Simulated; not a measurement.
Si2H4S: several calculations on one system

**1. Relaxation**

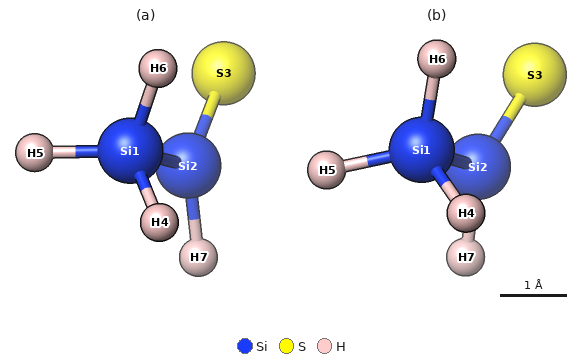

The structure of Si2H4S before (left) and after (right) a relaxation, at one scale.

The picture is a ball-and-stick view, seen from a free direction.

Method: RKS PBE0-D4/def2-TZVP. Set-up: force threshold 0.005 eV/Å; at most 200 steps.

What changed between the two?

Answer. Over 13 accepted moves (16 points after the start) the energy falls by 7.32 kJ/mol. Largest force component: 1.3 eV/Å at the start, 0.0036 eV/Å at the end. The line search rejected the trial steps at points 11, 13, 15 of the run, counted from 0. The forces were under the threshold at step 9 (counted from 0), but the run went on from there. The atom that moves furthest after the best rigid fit is H7 (0.40 Å). Largest moves by element: H 0.40 Å, S 0.39 Å, Si 0.04 Å. Near-neighbour distances that change, for instance: Si2–S3 1.990 → 1.948 Å, Si1–Si2 2.307 → 2.343 Å, Si1–H6 1.462 → 1.482 Å, Si1–H4 1.469 → 1.488 Å. Among the angles between lasting bonds that change: Si1–Si2–S3 129.2° → 124.8°, S3–Si2–H7 118.4° → 122.5°, H4–Si1–H6 107.8° → 110.6°. Among other motions, groups turn about Si1–Si2 by about 25°.

**2. A change**

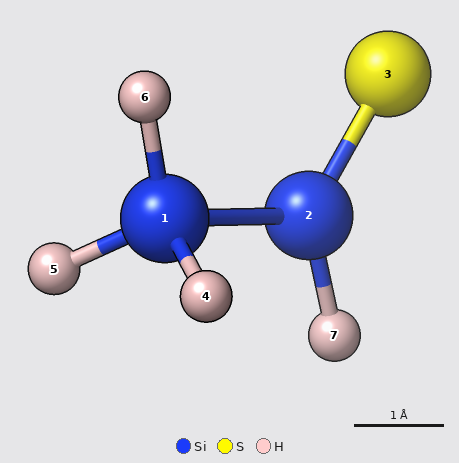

Reference structure: Si2H4S. The picture is a ball-and-stick view, seen from a free direction.

The calculation used RKS wB97M-V/def2-TZVPP.

Change: All atoms are moved at random (σ = 0.12 Å) from the PBE0-D4/def2-TZVP minimum.

The input:
```yaml
crystal:
  periodic: [false, false, false]
  atoms:
    - {symbol: Si, position_ang: [-0.790686, 0.350314, -0.329068]}
    - {symbol: Si, position_ang: [0.988975, -0.673962, 0.226175]}
    - {symbol: S, position_ang: [1.753277, -0.533106, 2.104592]}
    - {symbol: H, position_ang: [-1.912319, -0.374500, -0.908948]}
    - {symbol: H, position_ang: [-0.367877, 1.348363, -1.427923]}
    - {symbol: H, position_ang: [-1.326443, 1.327071, 0.623524]}
    - {symbol: H, position_ang: [1.664459, -1.274531, -0.905400]}
basis:
  gaussian: {orbitals: def2-TZVPP}
hamiltonian: {xc: {name: wB97M-V}}
output: {forces: true}
```

### What is the effect?

The energy rises by 0.590 eV. The largest force is 4.6 eV/Å, on Si2. The forces point partly back along the displacements (cosine −0.46). At other levels of theory the same distortion costs 0.533 eV (RKS PBE-D4/def2-TZVPP), 0.558 eV (RKS r2SCAN-D4/def2-TZVPP), 0.584 eV (RKS PBE0-D4/def2-TZVPP), 0.585 eV (RHF-CCSD(T), frozen core/def2-TZVPP). Among the bonded contacts that change: Si1–Si2 2.343 → 2.127 Å, Si2–S3 1.948 → 2.033 Å, Si1–H5 1.488 → 1.543 Å, Si2–H7 1.493 → 1.448 Å. Bond angles that change, for instance: H5–Si1–H6 110.6° → 97.6°, Si2–Si1–H4 108.7° → 120.6°.

The changed structure in the same view:

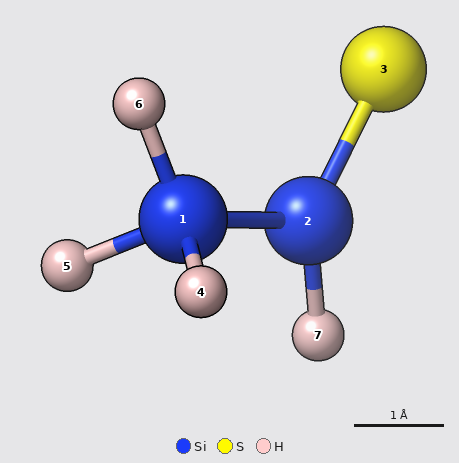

**3. Distortion**

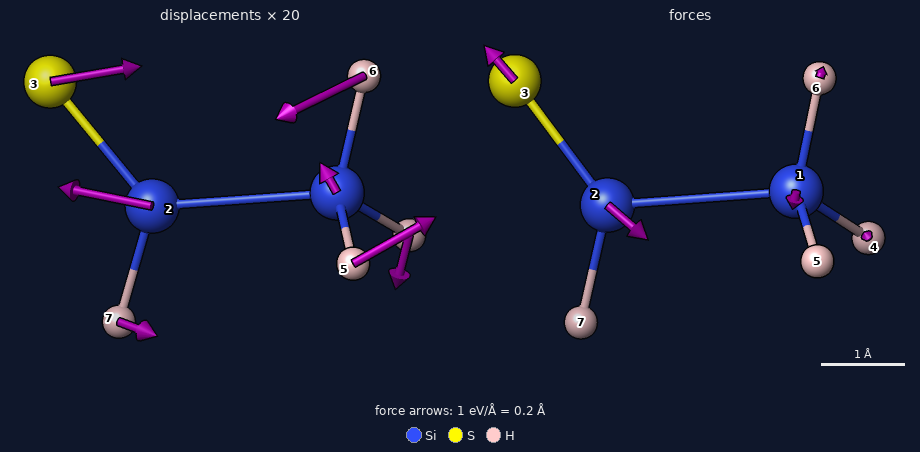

Left: Si$_{2}$H$_{4}$S, with purple arrows for the displacements applied to it. Right: the displaced structure with the computed forces. The picture is a ball-and-stick view, seen at a tilt.

Theory: RHF-CCSD(T), frozen core/def2-TZVPP.

### Where do the forces point?

All atoms are moved at random (σ = 0.06 Å) from the PBE0-D4/def2-TZVP minimum. Energy change: +0.186 eV. The largest force is 3.4 eV/Å, on Si2. The forces point partly back along the displacements (cosine −0.53). At other levels of theory the same distortion costs 0.194 eV (RKS PBE-D4/def2-TZVPP), 0.171 eV (RKS r2SCAN-D4/def2-TZVPP), 0.160 eV (RKS PBE0-D4/def2-TZVPP), 0.148 eV (RKS wB97M-V/def2-TZVPP). Near-neighbour distances before and after: Si2–S3 1.948 → 1.875 Å, Si1–Si2 2.343 → 2.396 Å, Si1–H6 1.482 → 1.439 Å, Si1–H4 1.488 → 1.520 Å. Among the angles between lasting bonds that change: S3–Si2–H7 122.5° → 128.7°, H4–Si1–H6 110.6° → 114.8°.

**4. Distortion**

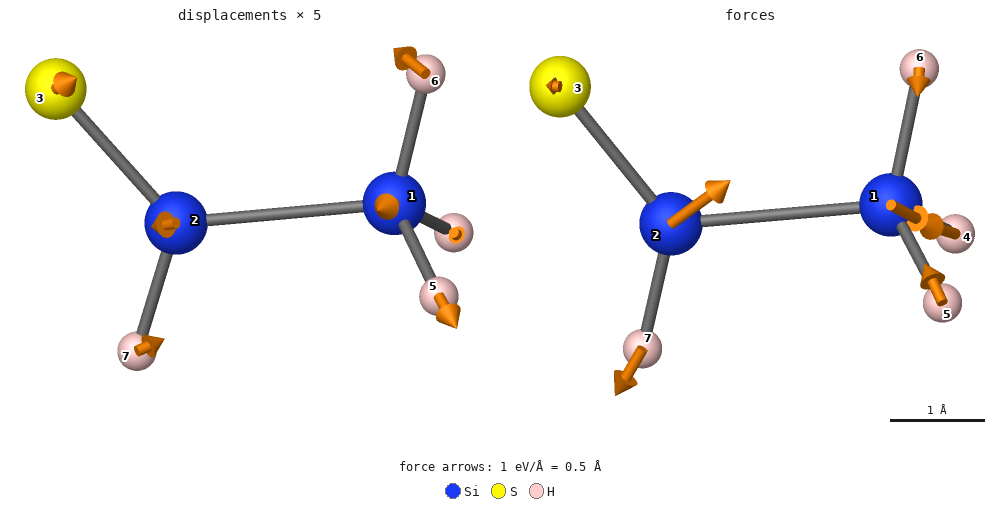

Left: Si₂H₄S, with orange arrows for the displacements applied to it. Right: the displaced structure with the computed forces. Style: ball-and-stick. Shown at a tilt.

Computed with an electronic-structure code, RKS wB97M-V/def2-TZVPP.

**Where do the forces point?**

All atoms are moved at random (σ = 0.06 Å) from the PBE0-D4/def2-TZVP minimum. The energy rises by 6.75 kcal/mol. The largest force is 1.8 eV/Å, on Si2. The forces point partly back along the displacements (cosine −0.69). At other levels of theory the same distortion costs 5.80 kcal/mol (RKS PBE-D4/def2-TZVPP), 6.42 kcal/mol (RKS r2SCAN-D4/def2-TZVPP), 6.32 kcal/mol (RKS PBE0-D4/def2-TZVPP), 6.66 kcal/mol (RHF-CCSD(T), frozen core/def2-TZVPP). Some distances before and after: Si1–H4 1.488 → 1.606 Å, Si2–H7 1.493 → 1.423 Å, Si1–H5 1.488 → 1.539 Å, Si1–Si2 2.343 → 2.377 Å. Bond angles that change, for instance: S3–Si2–H7 122.5° → 130.0°, H5–Si1–H6 110.6° → 118.0°.

Wall-clock times with 7 atoms in the input: PBE-D4/def2-TZVPP (4 runs), 1.6 to 2.1 s each; PBE0-D4/def2-TZVPP (4 runs), 2.6 to 3.5 s each; r2SCAN-D4/def2-TZVPP (4 runs), 4 to 4.6 s each; wB97M-V/def2-TZVPP (4 runs), 8.5 to 11 s each; PBE0-D4/def2-TZVP relaxation, 37 s; CCSD(T)/def2-TZVPP (4 runs), 27 s to 2.3 min each. They ran on 2 threads (processor not recorded). The times give a sense of scale, and aren't a controlled comparison. The program was a development build.
